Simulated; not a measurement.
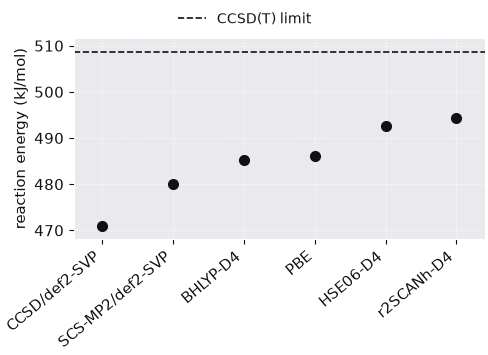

Electronic reaction energy of AlNH₂Cl₂ ([NH2][Al]([Cl])[Cl]) → AlNH₂Cl ([NH2][Al][Cl]) [doublet] + Cl ([Cl]) [doublet] (SMILES in brackets) at several levels (functionals in def2-TZVPP unless a basis is named), isolated molecules at PBE0-D4 triple-zeta geometries, minima by their frequencies, no zero-point or thermal terms. The line is frozen-core CCSD(T) at the basis limit (MP2 extrapolated from triple and quadruple zeta, plus CCSD(T) less MP2 in a smaller set). No dispersion term is added to PBE. The distance of CCSD/def2-SVP and SCS-MP2/def2-SVP to the limit includes basis error. The limit lies 16.5 kJ/mol from CCSD(T)/def2-TZVPP, so the line itself is uncertain by a part of that.

Question: What range do the values span, the line included?

Answer: From 471.0 kJ/mol (CCSD/def2-SVP) to 508.7 kJ/mol (CCSD(T) limit).

Question: Give the values.

Answer:
```
           level  kJ/mol  less CCSD(T) limit
   CCSD/def2-SVP   471.0               −37.7
SCS-MP2/def2-SVP   480.1               −28.6
        BHLYP-D4   485.3               −23.4
             PBE   486.1               −22.6
        HSE06-D4   492.7               −16.0
      r2SCANh-D4   494.3               −14.4
   CCSD(T) limit   508.7                 0.0
```
